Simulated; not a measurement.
MgAgC6N6, 56 atoms, a = 10.91 Å, b = 10.91 Å, c = 10.91 Å, α = 90.00°, β = 90.00°, γ = 90.00°.

Space group Fm-3m; a structure generated by program, which may or may not match a known phase; spin-polarised.

Level of theory: DFT PBE, scalar-relativistic, plane waves, PAW.

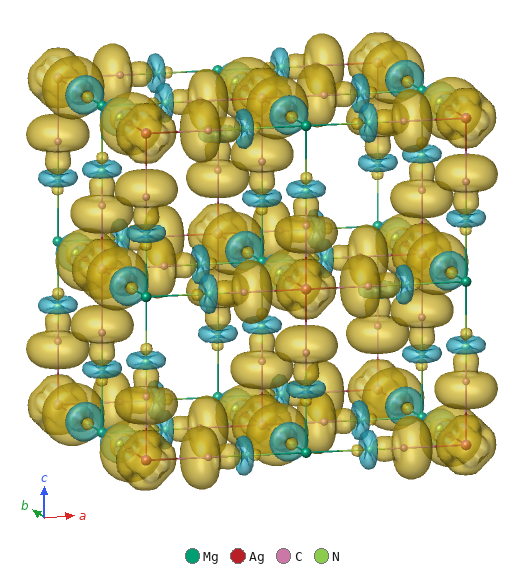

MgAgC6N6. Isosurfaces of the magnetisation density (up minus down) at +0.008 (yellow) and −0.008 e/Å³ (cyan), seen slightly off an axis. Sticks mark near contacts.

The density is the valence pseudo-density of a PAW calculation; it isn't the true density close to the nuclei.

### Where is the spin, and how is it ordered?

The largest spin moments sit on Ag: +0.3 μB (×4) in one cell of 56 atoms: parallel main moments (a ferromagnetic arrangement) in this solution. The cell of the calculation (14 atoms) carries 1.0 μB of net spin moment.

Timing: the PBE cell relaxation behind this (14 atoms in its input) needed 4.7 min of wall time on one thread of Intel Xeon at 2.5 GHz (Skylake/Cascade Lake), with a peak memory of 0.92 GiB. The host was shared, so the time is rough. The program was a development build.
